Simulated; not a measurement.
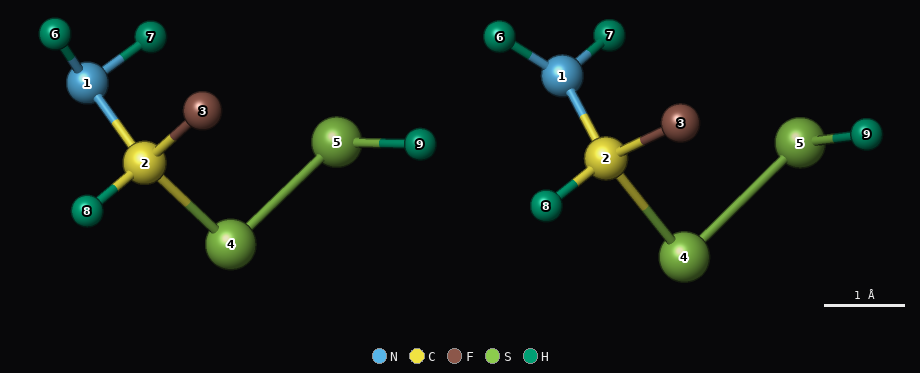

Two geometries of CH4FNS2, drawn at one scale. One is the start of a relaxation, the other its converged end. The picture is a ball-and-stick view, seen at a tilt.

Method: RKS B3LYP-D4/6-31G. (no spin polarisation; force threshold 0.015 eV/Å; at most 40 steps)

Question: Which one is relaxed?

Answer: The right one is the relaxed one. The run was meant to prepare an end point of a later path (torsion) calculation, from a guessed geometry; whether the relaxed structure still is that end point isn't judged here. F3 moves most after the best rigid fit: 0.33 Å. Largest moves by element: F 0.33 Å, H 0.24 Å, N 0.23 Å, S 0.20 Å, C 0.09 Å. Near-neighbour distances that change, for instance: S4–S5 2.067 → 2.247 Å, C2–S4 1.753 → 1.911 Å, C2–F3 1.341 → 1.466 Å, N1–C2 1.455 → 1.383 Å. Bond angles that change, for instance: C2–N1–H7 101.7° → 118.5°, H6–N1–H7 102.0° → 116.8°, C2–N1–H6 108.4° → 119.1°. After 8 accepted moves (9 points after the start) the energy has fallen by 26.9 kcal/mol. Largest force component: 3.7 eV/Å at the start, 0.0093 eV/Å at the end. The line search rejected the trial step at point 5 of the run, counted from 0. Cost: 84 s on 1 thread of Intel(R) Xeon(R) Processor @ 2.50GHz (Skylake/Cascade Lake), on a shared host, peak memory 0.17 GiB.

Limits of the set-up: the basis has no polarisation functions, which atoms past neon need.
